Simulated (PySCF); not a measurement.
C4H9F2Si (doublet)

```yaml
atoms:
  - { symbol: C, position_ang: [-0.6672, -1.6680, 0.1210] }
  - { symbol: C, position_ang: [-0.4437, -0.2105, 0.2715] }
  - { symbol: Si, position_ang: [-1.7814, 1.0446, -0.0062] }
  - { symbol: C, position_ang: [0.9402, 0.2101, 0.6368] }
  - { symbol: C, position_ang: [1.7763, 0.5016, -0.6117] }
  - { symbol: F, position_ang: [2.9891, 1.0070, -0.2722] }
  - { symbol: F, position_ang: [2.0299, -0.6338, -1.3065] }
  - { symbol: H, position_ang: [0.0548, -2.0996, -0.5777] }
  - { symbol: H, position_ang: [-1.6719, -1.8823, -0.2326] }
  - { symbol: H, position_ang: [-0.5184, -2.1844, 1.0746] }
  - { symbol: H, position_ang: [-1.1652, 2.3077, -0.4276] }
  - { symbol: H, position_ang: [-2.6973, 0.5460, -1.0333] }
  - { symbol: H, position_ang: [-2.5423, 1.2955, 1.2270] }
  - { symbol: H, position_ang: [0.9361, 1.1321, 1.2219] }
  - { symbol: H, position_ang: [1.4626, -0.5691, 1.2001] }
  - { symbol: H, position_ang: [1.2910, 1.2121, -1.2966] }
```

Geometry: GFN2-xTB.

Computed with UKS B3LYP, pcH-1 on C F H Si, non-relativistic, mean-field spin-orbit, GIAO in PySCF 2.14.0, density-fitted response routines.

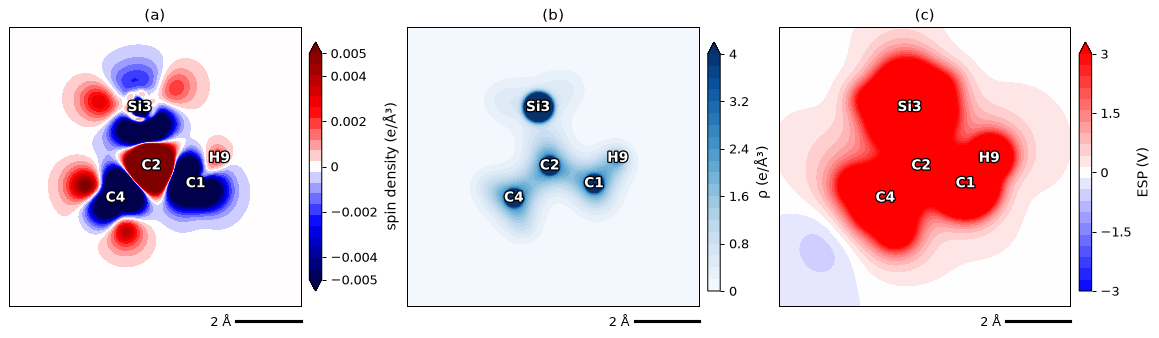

Figure 1. (a) spin density (α minus β); (b) electron density; (c) electrostatic potential on the plane of atoms C1, C2 and Si3.

### What does the map show?

The section cuts through C, Si and H sites. C–C (1.48 Å): ρ is about 1.7 e/Å³ halfway. C–Si (1.86 Å): ρ is about 0.97 e/Å³ halfway. C–H (1.09 Å): the density is about 2 e/Å³ at the midpoint. The unpaired spin (1 electron) lies mostly on C2 (about 0.6), in electrons by Hirshfeld's partition. In this plane, outside the dense part of the molecule, the potential is most negative (−0.5 V) near F6, which lies off the plane.

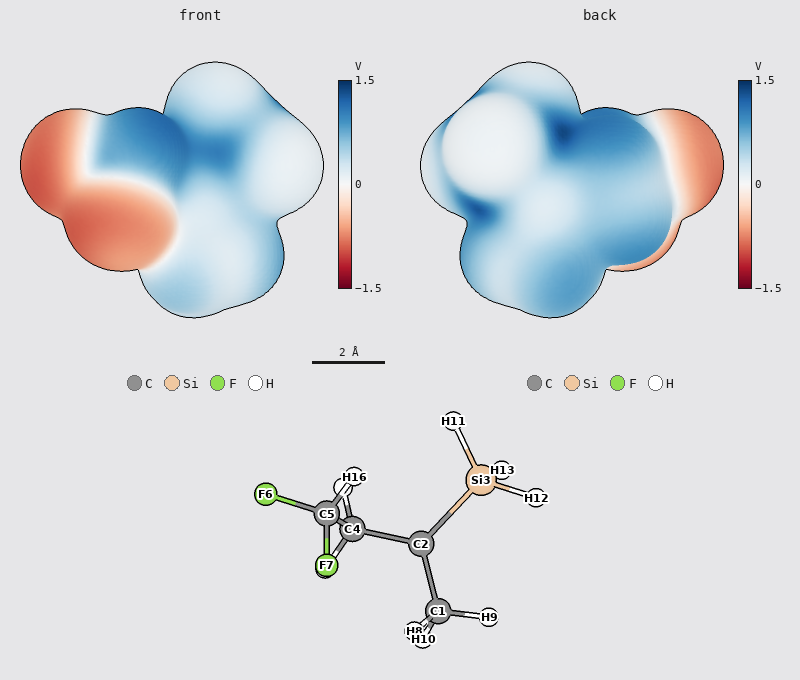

Figure 2. The electrostatic potential painted on the density surface at 0.002 e/bohr³, seen from the front and from behind; red is negative and blue positive. The bare structure is drawn below in the same view.

### Where is the surface potential most negative and most positive?

The most negative region (about −0.9 V) lies over F6 and F7, the most positive (about +1.3 V) over Si3.

Timing: the PySCF run behind this (16 atoms in its input) needed 74 s on one thread of Arm Neoverse V1, with a peak memory of 1 GiB. The host was shared with other jobs, which can slow a run.
